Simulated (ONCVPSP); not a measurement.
## Ce: pseudopotential generation

- system: cerium (Ce, Z = 58), core [Xe] 4f1, reference valence 5d1 6s1.75 (an ion of charge +0.25), valence charge 3.
- method: ONCV potential, LDA (Perdew-Zunger), scalar-relativistic, made with ONCVPSP 4.0.1

### Input file
```
# ATOM AND REFERENCE CONFIGURATION
# atsym  z   nc   nv     iexc    psfile
  Ce 58.00   12    2        3      upf
#
#   n    l    f
    1    0    2.00
    2    0    2.00
    2    1    6.00
    3    0    2.00
    3    1    6.00
    3    2   10.00
    4    0    2.00
    4    1    6.00
    4    2   10.00
    4    3    1.00
    5    0    2.00
    5    1    6.00
    5    2    1.00
    6    0    1.75
#
# PSEUDOPOTENTIAL AND OPTIMIZATION
# lmax
    2
#
#   l,   rc,      ep,       ncon, nbas, qcut
    0    3.55    0.00    3    6    1.60
    1    2.90    0.06    5    9    3.10
    2    2.55    0.00    4    7    3.50
#
# LOCAL POTENTIAL
# lloc, lpopt,  rc(5),   dvloc0
    4    5    1.60    0.00
#
# VANDERBILT-KLEINMAN-BYLANDER PROJECTORs
# l, nproj, debl
    0    2    0.70
    1    3    2.50
    2    2    3.00
#
# MODEL CORE CHARGE
# icmod, fcfact, rcfact
    0    0.00    0.00
#
# LOG DERIVATIVE ANALYSIS
# epsh1, epsh2, depsh
   -2.00    5.00    0.02
#
# OUTPUT GRID
# rlmax, drl
    6.00    0.01
#
# TEST CONFIGURATIONS
# ncnf
    4
# nvcnf
#   n    l    f
    2
    5    2    1.00
    6    0    2.00
#
    2
    5    2    1.00
    6    0    1.00
#
    2
    5    2    1.00
    6    0    0.00
#
    2
    5    2    2.00
    6    0    0.00
#
```

Hardware: 1 CPU thread, shared host.

Run as:
```bash
oncvpsp.x < Ce.dat > Ce.out
```

### Output (extracts)
```
ONCVPSP  (Optimized Norm-Conservinng Vanderbilt PSeudopotential)
scalar-relativistic version 4.0.1

#   n    l    f        energy (Ha)
    1    0    2.00    -1.4784733E+03
    2    0    2.00    -2.3680844E+02
    2    1    6.00    -2.1219632E+02
    3    0    2.00    -5.1016024E+01
    3    1    6.00    -4.3187866E+01
    3    2   10.00    -3.2038712E+01
    4    0    2.00    -1.0349253E+01
    4    1    6.00    -7.7916425E+00
    4    2   10.00    -4.1097104E+00
    4    3    1.00    -2.5728953E-01
    5    0    2.00    -1.5476837E+00
    5    1    6.00    -9.0724865E-01
    5    2    1.00    -1.6506480E-01
    6    0    1.75    -1.8543442E-01

Reference configufation results
  iterations    29
  all-electron total energy (Ha)   -8.85384741D+03

Begin loop to  construct optimized pseudo wave functions
and semi-local pseudopoentials for all angular momenta

   Wellstate for l =  0  n =  8
     eigenvalue =   0.5146
     asymptotic potential =   1.0146
     half-point radius =  9.0703

Calculating optimized projector #   1

 for l=   0

    Fraction of norm inside rc  0.352129
    Optimizing pswf for qcut=   1.60 a_B^-1,  ecut=   1.27 Ha
    Residual kinetic energy error=  2.04D-03 Ha

    Energy error per electron        Cutoff
         Ha          eV             Ha
         0.01000     0.27211        0.75
         0.00100     0.02721        1.89
         0.00010     0.00272        6.31
         0.00001     0.00027       10.68

Calculating optimized projector #   2

 for l=   0

    Fraction of norm inside rc  0.152454
    Optimizing pswf for qcut=   1.60 a_B^-1,  ecut=   1.27 Ha
    Residual kinetic energy error=  3.07D-02 Ha

    Energy error per electron        Cutoff
         Ha          eV             Ha
         0.01000     0.27211        1.61
         0.00100     0.02721        3.70
         0.00010     0.00272        7.17
         0.00001     0.00027       12.47

   Wellstate for l =  1  n =  6
     eigenvalue =   0.0600
     asymptotic potential =   0.5600
     half-point radius =  5.1320

   Wellstate for l =  1  n =  8
     eigenvalue =   2.5600
     asymptotic potential =   3.0600
     half-point radius =  4.5863

   Wellstate for l =  1  n = 10
     eigenvalue =   5.0600
     asymptotic potential =   5.5600
     half-point radius =  5.0214

Calculating optimized projector #   1

 for l=   1

    Fraction of norm inside rc  0.170387
    Optimizing pswf for qcut=   3.09 a_B^-1,  ecut=   4.79 Ha

optimize: ERROR ps0norm > uunorm, code will stop
```

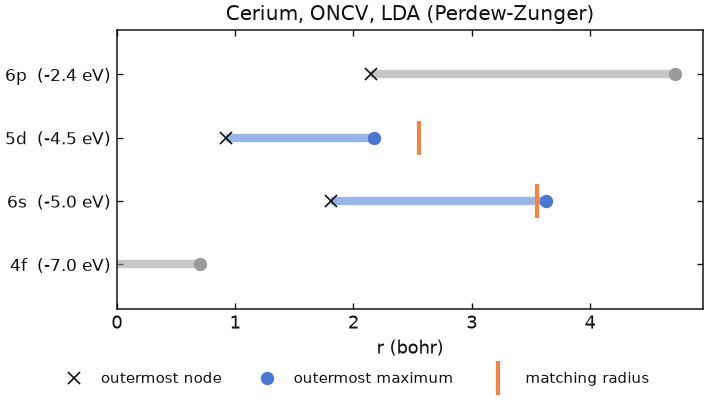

*Outer shells of the all-electron reference atom: each bar runs from the outermost node (or the nucleus) to the outermost maximum of u(r); the tick is the radius chosen for the pseudo-wave. Shells without a tick have no pseudo-wave of their own. Levels, nodes and maxima are from ld1.x, scalar-relativistic.*

- Radii against the shells: 6s: 3.55 bohr, between node and maximum; 5d: 2.55 bohr, outside the maximum.

### Outcome

| quantity | value |
| --- | --- |
| outcome | ended with an error |
| wall time | 1.4 s |

### Diagnosis

The generator stopped with the message “optimize: ERROR ps0norm > uunorm, code will stop”. In words: the continuity conditions at rc already need more norm inside rc than the all-electron wave has, so norm conservation cannot be met. The open f shell is frozen into the core, so the potential fits one valence alone and carries no f magnetism. It was at work on the p channel when it stopped.
